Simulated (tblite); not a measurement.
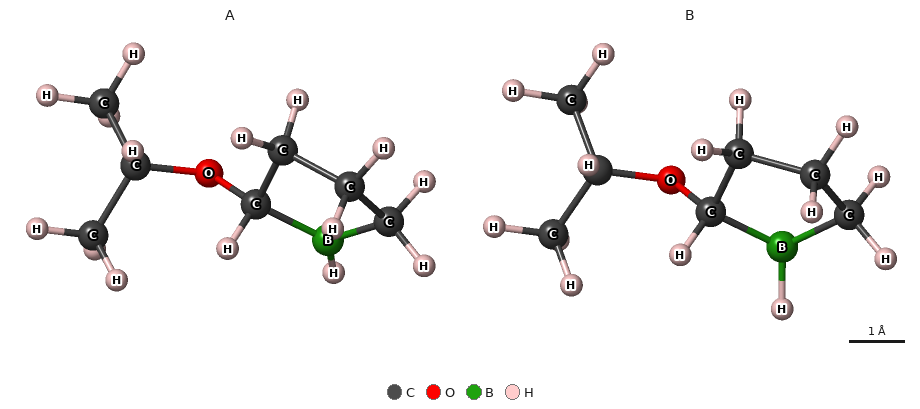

Two geometries of C7H15BO, drawn at one scale. One is the start of a relaxation, the other its converged end. A ball-and-stick model, seen at a tilt.

These are results of GFN2-xTB geometry optimisation, gas phase in tblite 0.8.0, not measurements. 

Which of the two is the end point?

Answer. Structure A is the relaxed one. The atom that moves furthest after the best rigid fit is an H atom (1.08 Å). Largest moves by element: H 1.08 Å, C 0.28 Å, B 0.20 Å, O 0.13 Å. Among the contacts that change: C–H 1.126 → 1.087 Å, C–H 1.135 → 1.101 Å, B–H 1.184 → 1.164 Å, C–O 1.430 → 1.415 Å. Among the angles between lasting bonds that change: C–B–H 118.9° → 127.7°, O–C–B 108.5° → 116.2°, C–B–H 118.9° → 126.2°. Over 148 geometry steps the energy falls by 0.600 eV. The run took 2 s on 1 thread of Arm Neoverse N1, on a shared host.
